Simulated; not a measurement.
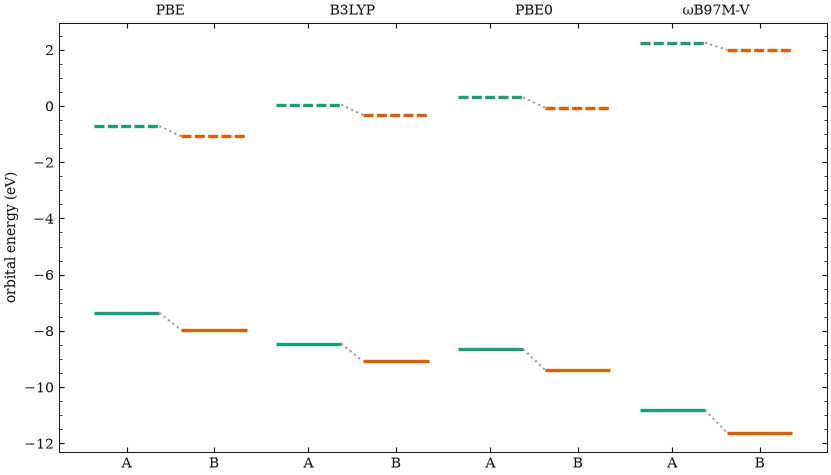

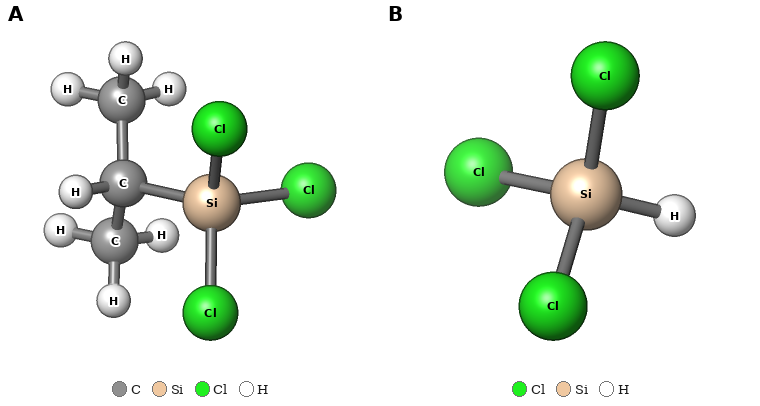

One change: A, C₃H₇Cl₃Si (SMILES CC(C)[Si](Cl)(Cl)Cl), becomes B, SiHCl₃ (SMILES Cl[SiH](Cl)Cl). C₃H₇ on Si is replaced by H. HOMO (solid) and LUMO (dashed) computed in def2-TZVPP at PBE0-D4/def2-TZVP geometries, both minima by their frequencies, gas phase. Empty levels above zero depend strongly on the basis.

### What does the change do to HOMO and LUMO?

PBE: the HOMO falls by 0.60 eV, the LUMO falls by 0.36 eV, and the separation goes from 6.65 to 6.89 eV. B3LYP: the HOMO falls by 0.63 eV, the LUMO falls by 0.37 eV, and the separation goes from 8.50 to 8.76 eV. PBE0: the HOMO falls by 0.74 eV, the LUMO falls by 0.37 eV, and the separation goes from 8.96 to 9.33 eV. ωB97M-V: the HOMO falls by 0.80 eV, the LUMO falls by 0.26 eV, and the separation goes from 13.08 to 13.62 eV.

### Do the functionals agree on the effect?

They agree on the direction for both levels; the HOMO shift lies between −0.80 and −0.60 eV and the LUMO shift between −0.37 and −0.26 eV, while the separations themselves differ by up to 6.7 eV between functionals.
